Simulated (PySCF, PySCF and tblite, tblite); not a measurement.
# C6H12F2O2Si: telling isomers apart by computed NMR, part 2 of 4

PySCF and tblite. Atoms count from 0. Earlier steps stand in the parts before.

### 6 GFN2-xTB relaxation, isomer B, conformer 1

What the job is given:

```
{"job": {"xc": "GFN2-xTB", "basis": "xTB", "kind": "relax"}, "charge": 0, "multiplicity": 1}
C     -0.479200     0.383400    -1.960300
Si    -0.894300    -0.147100    -0.221500
C     -2.106500     1.045100     0.554900
C     -1.635700    -1.866500    -0.240700
C      0.702800    -0.179700     0.868600
O      1.685200    -1.144500     0.454900
C      2.710600    -0.382900    -0.193400
F      2.673000    -0.711200    -1.498700
O      2.471000     1.004600    -0.109400
C      1.470100     1.125400     0.892500
F      2.133200     1.231300     2.070000
H     -0.032500     1.376100    -1.964300
H     -1.400900     0.428800    -2.558300
H      0.210200    -0.315500    -2.435100
H     -1.714200     2.073600     0.561700
H     -3.052700     1.058600    -0.005200
H     -2.343400     0.765200     1.585500
H     -1.874700    -2.208600     0.783600
H     -0.935600    -2.588900    -0.663800
H     -2.550500    -1.887400    -0.816600
H      0.376800    -0.439500     1.877300
H      3.693100    -0.637600     0.216300
H      0.889700     2.044200     0.765800
```

The program printed:

```text
step      E/eV     max force
  0   -1041.92100    2.217
  1   -1042.09124    0.918
  2   -1042.13372    0.398
  3   -1042.14916    0.375
  4   -1042.17799    0.300
  5   -1042.18692    0.238
  6   -1042.19810    0.225
  7   -1042.20479    0.233
  8   -1042.21008    0.215
  9   -1042.21298    0.179
 10   -1042.21557    0.127
 11   -1042.21825    0.129
 12   -1042.22131    0.155
 13   -1042.22478    0.217
 14   -1042.22894    0.256
 15   -1042.23388    0.243
 16   -1042.23957    0.227
 17   -1042.24584    0.196
 18   -1042.25238    0.192
 19   -1042.25810    0.190
 20   -1042.26167    0.160
 21   -1042.26371    0.107
 22   -1042.26507    0.078
 23   -1042.26621    0.077
 24   -1042.26732    0.070
 25   -1042.26822    0.062
 26   -1042.26884    0.045
 27   -1042.26926    0.044
 28   -1042.26962    0.059
 29   -1042.26998    0.052
 30   -1042.27038    0.046
 31   -1042.27083    0.053
 32   -1042.27128    0.051
 33   -1042.27180    0.065
 34   -1042.27238    0.062
 35   -1042.27295    0.059
 36   -1042.27345    0.054
 37   -1042.27393    0.051
 38   -1042.27450    0.059
 39   -1042.27522    0.058
 40   -1042.27601    0.062
 41   -1042.27672    0.061
 42   -1042.27736    0.063
 43   -1042.27798    0.063
 44   -1042.27849    0.046
 45   -1042.27880    0.031
 46   -1042.27880    0.031
 47   -1042.27890    0.027
 48   -1042.27914    0.025
 49   -1042.27920    0.023
 50   -1042.27932    0.019
 51   -1042.27939    0.017
 52   -1042.27946    0.023
 53   -1042.27952    0.021
 54   -1042.27959    0.023
 55   -1042.27966    0.025
 56   -1042.27976    0.028
 57   -1042.27986    0.035
 58   -1042.27997    0.029
 59   -1042.28008    0.026
 60   -1042.28020    0.025
 61   -1042.28032    0.029
 62   -1042.28046    0.033
 63   -1042.28060    0.034
 64   -1042.28074    0.029
 65   -1042.28086    0.028
 66   -1042.28100    0.037
 67   -1042.28116    0.038
 68   -1042.28133    0.028
 69   -1042.28151    0.033
 70   -1042.28173    0.036
 71   -1042.28204    0.044
 72   -1042.28247    0.059
 73   -1042.28303    0.066
 74   -1042.28363    0.054
 75   -1042.28416    0.046
 76   -1042.28458    0.033
 77   -1042.28487    0.040
 78   -1042.28508    0.038
 79   -1042.28527    0.033
 80   -1042.28554    0.041
 81   -1042.28592    0.042
 82   -1042.28632    0.044
 83   -1042.28663    0.041
 84   -1042.28686    0.038
 85   -1042.28709    0.046
 86   -1042.28734    0.070
 87   -1042.28772    0.059
 88   -1042.28837    0.066
 89   -1042.28891    0.071
 90   -1042.28956    0.061
 91   -1042.29014    0.056
 92   -1042.29055    0.056
 93   -1042.29083    0.050
 94   -1042.29111    0.052
 95   -1042.29137    0.038
 96   -1042.29157    0.049
 97   -1042.29173    0.035
 98   -1042.29186    0.027
 99   -1042.29197    0.022
100   -1042.29204    0.014
101   -1042.29209    0.017
102   -1042.29212    0.018
103   -1042.29217    0.016
104   -1042.29221    0.014
105   -1042.29226    0.016
106   -1042.29231    0.019
107   -1042.29237    0.024
108   -1042.29243    0.023
109   -1042.29250    0.022
110   -1042.29257    0.022
111   -1042.29266    0.025
112   -1042.29279    0.042
113   -1042.29299    0.051
114   -1042.29325    0.048
115   -1042.29352    0.050
116   -1042.29375    0.040
117   -1042.29393    0.035
118   -1042.29408    0.032
119   -1042.29419    0.022
120   -1042.29428    0.018
121   -1042.29436    0.022
122   -1042.29442    0.024
123   -1042.29448    0.017
124   -1042.29459    0.025
125   -1042.29476    0.043
126   -1042.29512    0.079
127   -1042.29568    0.104
128   -1042.29631    0.085
129   -1042.29691    0.054
130   -1042.29739    0.047
131   -1042.29785    0.075
132   -1042.29858    0.102
133   -1042.29876    0.102
134   -1042.29880    0.139
135   -1042.29998    0.048
136   -1042.30024    0.043
137   -1042.30070    0.043
138   -1042.30104    0.048
139   -1042.30136    0.034
140   -1042.30171    0.034
141   -1042.30184    0.033
142   -1042.30206    0.029
143   -1042.30232    0.042
144   -1042.30266    0.046
145   -1042.30300    0.036
146   -1042.30329    0.041
147   -1042.30356    0.032
148   -1042.30380    0.033
149   -1042.30414    0.040
150   -1042.30446    0.037
151   -1042.30484    0.059
152   -1042.30522    0.044
153   -1042.30561    0.046
154   -1042.30594    0.054
155   -1042.30635    0.039
156   -1042.30672    0.038
157   -1042.30726    0.042
158   -1042.30777    0.044
159   -1042.30839    0.044
160   -1042.30887    0.045
161   -1042.30919    0.051
162   -1042.30931    0.050
163   -1042.30961    0.032
164   -1042.30975    0.020
165   -1042.30983    0.015
166   -1042.30987    0.014
167   -1042.30992    0.016
168   -1042.30996    0.016
169   -1042.30999    0.011
170   -1042.31001    0.011
171   -1042.31004    0.010
172   -1042.31007    0.013
173   -1042.31010    0.014
174   -1042.31012    0.013
175   -1042.31015    0.012
176   -1042.31018    0.011
177   -1042.31021    0.011
178   -1042.31023    0.011
179   -1042.31025    0.010
180   -1042.31028    0.013
181   -1042.31030    0.015
182   -1042.31032    0.012
183   -1042.31033    0.009
184   -1042.31035    0.009
185   -1042.31036    0.011
186   -1042.31038    0.014
187   -1042.31040    0.012
188   -1042.31042    0.009
189   -1042.31044    0.009
190   -1042.31046    0.012
191   -1042.31048    0.010
192   -1042.31048    0.006
193   -1042.31049    0.005
194   -1042.31049    0.007
195   -1042.31050    0.007
196   -1042.31050    0.007
197   -1042.31051    0.006
198   -1042.31052    0.007
199   -1042.31053    0.008
200   -1042.31054    0.009
201   -1042.31055    0.008
202   -1042.31056    0.007
203   -1042.31057    0.006
204   -1042.31057    0.006
205   -1042.31058    0.007
206   -1042.31059    0.007
207   -1042.31060    0.006
208   -1042.31060    0.004
209   -1042.31060    0.004
```

Relaxing gained 0.390 eV and moved the atoms by 0.55 Å on average (rms).

### 7 Shieldings, isomer B, conformer 1: B97-2/pcSseg-1 in cyclohexane

What the job is given:

```
{"job": {"xc": "B97-2", "basis": "pcSseg-1", "solvent": "cyclohexane", "kind": "nmr", "pop": false}, "charge": 0, "multiplicity": 1}
C     -0.490484     0.753700    -1.896721
Si    -0.878367    -0.049061    -0.212468
C     -2.278508     0.914069     0.653127
C     -1.262605    -1.903011    -0.368978
C      0.636949     0.098340     0.990588
O      1.464929    -1.085374     0.949016
C      2.407236    -0.852071     0.022086
F      1.970964    -1.295917    -1.228789
O      2.636216     0.502262    -0.096128
C      1.646336     1.171572     0.611325
F      2.218606     1.734385     1.734374
H     -0.432068     1.837160    -1.829232
H     -1.270666     0.518374    -2.614780
H      0.447366     0.393625    -2.308888
H     -1.993688     1.939413     0.872000
H     -3.162119     0.948319     0.025066
H     -2.565009     0.447573     1.590802
H     -1.328001    -2.377955     0.606215
H     -0.485240    -2.414279    -0.929604
H     -2.204939    -2.064954    -0.883333
H      0.335100     0.216293     2.031681
H      3.327373    -1.416714     0.216341
H      1.255868     2.011235     0.030182
```

The program printed:

```text
coarse grid: 19928 points
cycle   1  E = -874.9559029929  dE =  1.437e+00  |g| = 1.131e+00  |ddm| = 4.234e+00
cycle   2  E = -874.7620772906  dE =  1.938e-01  |g| = 1.573e+00  |ddm| = 1.573e+00
cycle   3  E = -875.1848926481  dE = -4.228e-01  |g| = 1.134e-01  |ddm| = 9.653e-01
cycle   4  E = -875.1871755913  dE = -2.283e-03  |g| = 4.834e-02  |ddm| = 1.103e-01
cycle   5  E = -875.1876273530  dE = -4.518e-04  |g| = 1.153e-02  |ddm| = 3.708e-02
cycle   6  E = -875.1876465312  dE = -1.918e-05  |g| = 4.553e-03  |ddm| = 9.226e-03
cycle   7  E = -875.1876501579  dE = -3.627e-06  |g| = 5.463e-04  |ddm| = 3.141e-03
final grid: 189264 points
cycle   8  E = -875.2749943931  dE = -9.704e-05  |g| = 1.252e-02  |ddm| = 3.619e-02
cycle   9  E = -875.2749623704  dE =  3.202e-05  |g| = 1.885e-02  |ddm| = 1.719e-02
cycle  10  E = -875.2750165380  dE = -5.417e-05  |g| = 9.833e-04  |ddm| = 1.130e-02
cycle  11  E = -875.2750166727  dE = -1.346e-07  |g| = 3.258e-04  |ddm| = 7.992e-04
cycle  12  E = -875.2750166913  dE = -1.866e-08  |g| = 9.472e-05  |ddm| = 2.797e-04
cycle  13  E = -875.2750166925  dE = -1.173e-09  |g| = 3.011e-05  |ddm| = 7.602e-05
cycle  14  E = -875.2750166927  dE = -1.714e-10  |g| = 5.106e-06  |ddm| = 2.435e-05
converged SCF energy = -875.2750166927

GIAO shielding tensors (ppm)
atom      isotropic    diamagn.    paramagn.     s11        s22        s33       span
  0 C      190.370     256.402     -66.032    187.138    188.148    195.823      8.685
  1 Si     351.991     882.581    -530.591    332.925    349.327    373.719     40.794
  2 C      187.725     254.848     -67.123    183.328    186.709    193.138      9.810
  3 C      188.978     254.908     -65.930    186.685    187.784    192.465      5.780
  4 C      105.735     255.573    -149.838     81.506     96.933    138.767     57.261
  5 O      229.662     399.986    -170.324    161.344    206.024    321.618    160.275
  6 C       62.514     239.271    -176.757     38.359     72.661     76.521     38.162
  7 F      254.285     480.432    -226.146    150.930    257.132    354.794    203.864
  8 O      161.944     398.467    -236.523    135.967    151.054    198.811     62.844
  9 C       72.518     250.261    -177.743     47.669     73.369     96.516     48.847
 10 F      303.109     471.997    -168.887    200.695    332.491    376.142    175.448
 11 H       31.913      32.721      -0.808     27.986     29.221     38.533     10.548
 12 H       31.761      31.098       0.662     27.163     28.760     39.359     12.196
 13 H       31.224      33.441      -2.217     25.586     30.765     37.322     11.736
 14 H       31.717      32.317      -0.600     27.171     29.814     38.166     10.995
 15 H       31.700      30.369       1.331     27.164     28.855     39.082     11.918
 16 H       31.678      31.686      -0.008     27.222     29.056     38.757     11.535
 17 H       31.525      32.021      -0.496     27.163     28.974     38.438     11.275
 18 H       31.179      32.648      -1.470     25.728     30.722     37.085     11.357
 19 H       31.794      30.534       1.260     27.186     28.662     39.535     12.349
 20 H       27.514      33.660      -6.146     24.471     27.151     30.921      6.450
 21 H       25.001      25.954      -0.953     20.919     22.821     31.265     10.347
 22 H       25.698      32.074      -6.377     21.427     26.826     28.841      7.414
```

It took 62 s on 1 thread of Arm Neoverse V1, shared host; peak memory 1.4 GiB.

This run: HOMO -7.69 eV, LUMO 1.20 eV; dipole 2.38 D.

### 8 Single-point energy, isomer B, conformer 1: PBE0/def2-SVP in cyclohexane

Changed since step 7:

```diff
@@ -1,2 +1,2 @@
-{"job": {"xc": "B97-2", "basis": "pcSseg-1", "solvent": "cyclohexane", "kind": "nmr", "pop": false}, "charge": 0, "multiplicity": 1}
+{"job": {"xc": "PBE0", "basis": "def2-SVP", "solvent": "cyclohexane", "kind": "sp"}, "charge": 0, "multiplicity": 1}
 C     -0.490484     0.753700    -1.896721
```

The program printed:

```text
coarse grid: 19928 points
cycle   1  E = -873.9037852874  dE =  1.415e+00  |g| = 1.065e+00  |ddm| = 4.846e+00
cycle   2  E = -873.7483585712  dE =  1.554e-01  |g| = 1.427e+00  |ddm| = 1.954e+00
cycle   3  E = -874.1185878676  dE = -3.702e-01  |g| = 9.967e-02  |ddm| = 1.156e+00
cycle   4  E = -874.1203795790  dE = -1.792e-03  |g| = 4.288e-02  |ddm| = 1.193e-01
cycle   5  E = -874.1207719522  dE = -3.924e-04  |g| = 9.179e-03  |ddm| = 4.199e-02
cycle   6  E = -874.1207842339  dE = -1.228e-05  |g| = 4.059e-03  |ddm| = 9.618e-03
cycle   7  E = -874.1207873113  dE = -3.077e-06  |g| = 4.276e-04  |ddm| = 3.375e-03
final grid: 189264 points
cycle   8  E = -874.2498119713  dE = -4.827e-05  |g| = 1.411e-02  |ddm| = 3.981e-02
cycle   9  E = -874.2497848405  dE =  2.713e-05  |g| = 1.868e-02  |ddm| = 2.521e-02
cycle  10  E = -874.2498531018  dE = -6.826e-05  |g| = 1.234e-03  |ddm| = 1.409e-02
cycle  11  E = -874.2498534340  dE = -3.321e-07  |g| = 2.316e-04  |ddm| = 1.215e-03
cycle  12  E = -874.2498534433  dE = -9.324e-09  |g| = 1.060e-04  |ddm| = 2.918e-04
cycle  13  E = -874.2498534451  dE = -1.780e-09  |g| = 2.427e-05  |ddm| = 9.425e-05
cycle  14  E = -874.2498534452  dE = -1.096e-10  |g| = 5.984e-06  |ddm| = 2.863e-05
converged SCF energy = -874.2498534452
```

Run time: 26 s. Hardware: 1 thread of Arm Neoverse V1, shared host; peak memory 1 GiB.

In short: HOMO -7.83 eV, LUMO 1.57 eV; dipole 2.31 D.

### 9 Boltzmann average, isomer B: properties at B97-2/pcSseg-1 in cyclohexane

What the job is given:

```
{"job": {"study": "conf", "smiles": "C[Si](C)(C)[C@H]1O[C@@H](F)O[C@@H]1F", "search": {"seed": 8488, "n_embed": 90, "ff_keep": 18, "window": 2.5, "nmax": 3, "temps": [250, 298.15, 350], "t_ref": 298.15, "order": 0.002}, "level": {"nmr": {"xc": "B97-2", "basis": "pcSseg-1", "solvent": "cyclohexane"}, "sp": {"xc": "PBE0", "basis": "def2-SVP", "solvent": "cyclohexane"}}, "kind": "conf"}, "charge": 0, "multiplicity": 1}
C     -0.490484     0.753700    -1.896721
Si    -0.878367    -0.049061    -0.212468
C     -2.278508     0.914069     0.653127
C     -1.262605    -1.903011    -0.368978
C      0.636949     0.098340     0.990588
O      1.464929    -1.085374     0.949016
C      2.407236    -0.852071     0.022086
F      1.970964    -1.295917    -1.228789
O      2.636216     0.502262    -0.096128
C      1.646336     1.171572     0.611325
F      2.218606     1.734385     1.734374
H     -0.432068     1.837160    -1.829232
H     -1.270666     0.518374    -2.614780
H      0.447366     0.393625    -2.308888
H     -1.993688     1.939413     0.872000
H     -3.162119     0.948319     0.025066
H     -2.565009     0.447573     1.590802
H     -1.328001    -2.377955     0.606215
H     -0.485240    -2.414279    -0.929604
H     -2.204939    -2.064954    -0.883333
H      0.335100     0.216293     2.031681
H      3.327373    -1.416714     0.216341
H      1.255868     2.011235     0.030182
```

The program printed:

```text
conformer  sym    E(xTB)   E(DFT)   G(298.15 K)  weight  dipole/D
    1     C1      0.000    0.000    0.000   1.0000    2.307

mean shielding (ppm) by class
class atoms           250 K   298.15 K      350 K
  0 C  0,2,3        189.024    189.024    189.024
  1 Si 1            351.991    351.991    351.991
  2 C  4            105.735    105.735    105.735
  3 O  5            229.662    229.662    229.662
  4 C  6             62.514     62.514     62.514
  5 F  7            254.285    254.285    254.285
  6 O  8            161.944    161.944    161.944
  7 C  9             72.518     72.518     72.518
  8 F  10           303.109    303.109    303.109
  9 H  11,12,13       31.61      31.61      31.61
 10 H  20            27.514     27.514     27.514
 11 H  21            25.001     25.001     25.001
 12 H  22            25.698     25.698     25.698
```

The search (ETKDG and KDG, MMFF94s, GFN2-xTB) embedded 90 structures, kept 2 distinct ones after the force field and 1 after xTB; 1 was carried on (window 2.5 kcal/mol at the search's own energies). Energies: PBE0/def2-SVP in cyclohexane with D3(BJ).

The conformers at 298 K:

| no. | group | mirror pair | ΔE xTB | ΔE DFT | ΔG | weight (%) | μ (D) | C0–Si1–C4–O5 (°) | A, B, C (GHz) |
| --- | --- | --- | --- | --- | --- | --- | --- | --- | --- |
| 1 | C1 | no | 0.00 | 0.00 | 0.00 | 100.0 | 2.31 | -95 | 1.25, 0.80, 0.65 |

Energies in kcal/mol. ΔG holds xTB vibrations and rotation, symmetry numbers and mirror pairs.

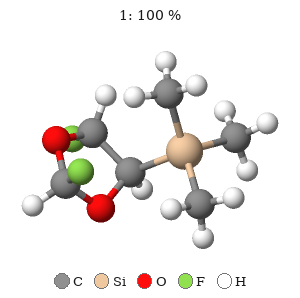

The one conformer.

Shifts against references run at the same level (29Si TMS 354.3, 13C TMS 186.5, 1H TMS 31.81 ppm of shielding), by class of atoms, at 298 K:

| atoms | environment | average |
| --- | --- | --- |
| C6 | sp3 carbon bearing two oxygens | 124.0 |
| C9 | sp3 CH bonded to F and O | 114.0 |
| C4 | sp3 CH bonded to O and Si | 80.8 |
| C0, C2, C3 | methyl carbon bonded to Si | -2.5 |
| H21 | hydrogen on an sp3 carbon bearing two oxygens | 6.81 |
| H22 | hydrogen on an sp3 CH bonded to F and O | 6.11 |
| H20 | hydrogen on an sp3 CH bonded to O and Si | 4.30 |
| H11, H12, H13 and 6 more | hydrogen on a methyl carbon bonded to Si | 0.20 |
| Si1 | silicon bonded to 4 C | 2.4 |
| O8 | ether oxygen | 161.9 (σ) |
| O5 | ether oxygen | 229.7 (σ) |
| F7 | fluorine on an sp3 carbon | 254.3 (σ) |
| F10 | fluorine on an sp3 carbon | 303.1 (σ) |

Effective distances for nuclear Overhauser effects, ⟨r⁻⁶⟩^(−1/6) over all pairs of two classes (Å): H20···H22 2.84; H11···H22 3.31; H11···H20 3.59; H20···H21 3.86.

### 10 GFN2-xTB relaxation, isomer C, conformer 1

What the job is given:

```
{"job": {"xc": "GFN2-xTB", "basis": "xTB", "kind": "relax"}, "charge": 0, "multiplicity": 1}
C     -1.888000     1.579500     0.453600
Si    -0.978700     0.034500    -0.068200
C     -1.284200    -1.330300     1.201000
C     -1.572300    -0.514800    -1.756200
C      0.885100     0.406900    -0.126100
O      1.486800     0.781000     1.112900
C      2.870100     0.504000     0.900700
F      3.422500     1.607900     0.340500
O      3.038700    -0.568900    -0.009000
C      1.752000    -0.745200    -0.600500
F      1.922400    -0.686300    -1.949900
H     -2.976700     1.389800     0.505000
H     -1.727500     2.390700    -0.253400
H     -1.558700     1.921000     1.436800
H     -0.930500    -1.023300     2.187500
H     -2.367700    -1.531200     1.289600
H     -0.788200    -2.249800     0.911000
H     -2.647700    -0.730900    -1.729700
H     -1.057200    -1.431900    -2.055800
H     -1.376800     0.254000    -2.490300
H      1.003400     1.265800    -0.812700
H      3.377600     0.299100     1.851500
H      1.391200    -1.731200    -0.328100
```

The program printed:

```text
step      E/eV     max force
  0   -1041.90063    2.270
  1   -1042.07128    1.005
  2   -1042.11912    0.439
  3   -1042.13467    0.399
  4   -1042.16027    0.242
  5   -1042.16747    0.246
  6   -1042.18154    0.256
  7   -1042.18927    0.199
  8   -1042.19431    0.166
  9   -1042.19685    0.138
 10   -1042.19967    0.155
 11   -1042.20311    0.171
 12   -1042.20716    0.139
 13   -1042.21119    0.138
 14   -1042.21555    0.174
 15   -1042.22086    0.187
 16   -1042.22719    0.175
 17   -1042.23343    0.187
 18   -1042.23784    0.157
 19   -1042.24047    0.124
 20   -1042.24252    0.136
 21   -1042.24421    0.112
 22   -1042.24537    0.069
 23   -1042.24628    0.079
 24   -1042.24737    0.102
 25   -1042.24888    0.143
 26   -1042.25065    0.121
 27   -1042.25221    0.089
 28   -1042.25340    0.081
 29   -1042.25448    0.111
 30   -1042.25563    0.126
 31   -1042.25667    0.084
 32   -1042.25753    0.072
 33   -1042.25833    0.059
 34   -1042.25916    0.097
 35   -1042.25999    0.092
 36   -1042.26070    0.090
 37   -1042.26137    0.061
 38   -1042.26213    0.077
 39   -1042.26274    0.081
 40   -1042.26326    0.047
 41   -1042.26371    0.048
 42   -1042.26434    0.064
 43   -1042.26535    0.112
 44   -1042.26675    0.125
 45   -1042.26809    0.087
 46   -1042.26897    0.091
 47   -1042.26962    0.086
 48   -1042.27031    0.084
 49   -1042.27105    0.078
 50   -1042.27176    0.062
 51   -1042.27240    0.052
 52   -1042.27292    0.071
 53   -1042.27351    0.062
 54   -1042.27408    0.054
 55   -1042.27481    0.047
 56   -1042.27518    0.051
 57   -1042.27571    0.043
 58   -1042.27599    0.037
 59   -1042.27599    0.037
 60   -1042.27610    0.029
 61   -1042.27637    0.026
 62   -1042.27644    0.026
 63   -1042.27659    0.029
 64   -1042.27666    0.029
 65   -1042.27675    0.024
 66   -1042.27686    0.027
 67   -1042.27701    0.036
 68   -1042.27719    0.039
 69   -1042.27738    0.038
 70   -1042.27759    0.037
 71   -1042.27783    0.042
 72   -1042.27806    0.042
 73   -1042.27825    0.028
 74   -1042.27837    0.028
 75   -1042.27845    0.022
 76   -1042.27851    0.018
 77   -1042.27856    0.017
 78   -1042.27861    0.020
 79   -1042.27865    0.014
 80   -1042.27869    0.019
 81   -1042.27874    0.021
 82   -1042.27879    0.023
 83   -1042.27884    0.022
 84   -1042.27889    0.014
 85   -1042.27893    0.014
 86   -1042.27896    0.016
 87   -1042.27899    0.017
 88   -1042.27902    0.013
 89   -1042.27904    0.010
 90   -1042.27906    0.008
 91   -1042.27907    0.010
 92   -1042.27908    0.007
 93   -1042.27909    0.007
 94   -1042.27910    0.007
 95   -1042.27911    0.009
 96   -1042.27912    0.011
 97   -1042.27914    0.011
 98   -1042.27916    0.010
 99   -1042.27918    0.011
100   -1042.27920    0.012
101   -1042.27923    0.015
102   -1042.27927    0.015
103   -1042.27930    0.012
104   -1042.27933    0.013
105   -1042.27935    0.014
106   -1042.27938    0.016
107   -1042.27941    0.016
108   -1042.27944    0.011
109   -1042.27946    0.010
110   -1042.27948    0.011
111   -1042.27952    0.016
112   -1042.27956    0.018
113   -1042.27960    0.014
114   -1042.27964    0.012
115   -1042.27967    0.011
116   -1042.27969    0.009
117   -1042.27971    0.008
118   -1042.27972    0.007
119   -1042.27973    0.007
120   -1042.27974    0.006
121   -1042.27975    0.006
122   -1042.27976    0.008
123   -1042.27977    0.008
124   -1042.27978    0.007
125   -1042.27978    0.007
126   -1042.27979    0.005
127   -1042.27979    0.004
128   -1042.27979    0.004
129   -1042.27980    0.004
```

Relaxing gained 0.379 eV and moved the atoms by 0.29 Å on average (rms).

(Part 2 of 4 ends here.)
